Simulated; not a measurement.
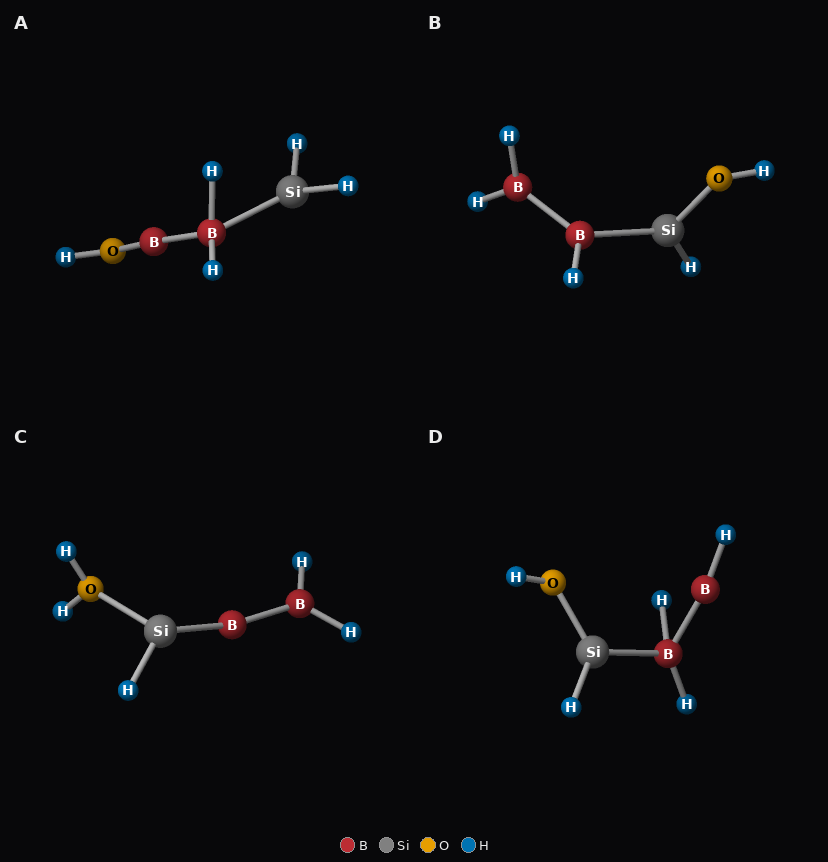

4 stationary structures of one formula. The species has charge +1 and is a spin singlet. Geometries: PBE-D4/def2-SVP. Electronic energies: PBE-D4/def2-SVP, without zero-point energy. No frequency run is at hand to confirm each as a minimum. Each is one conformer, not always the lowest.

> Which structure is the most stable?

A is lowest; D lies 97.9 kJ/mol above it, B lies 137.2 kJ/mol above it, C lies 310.8 kJ/mol above it.

Timing: 4 timed runs behind this (inputs of 9 atoms) needed 18 to 45 s of wall time each, on 2 threads of Arm Neoverse V1. The hosts were shared, so the times are rough. The program was a development build.
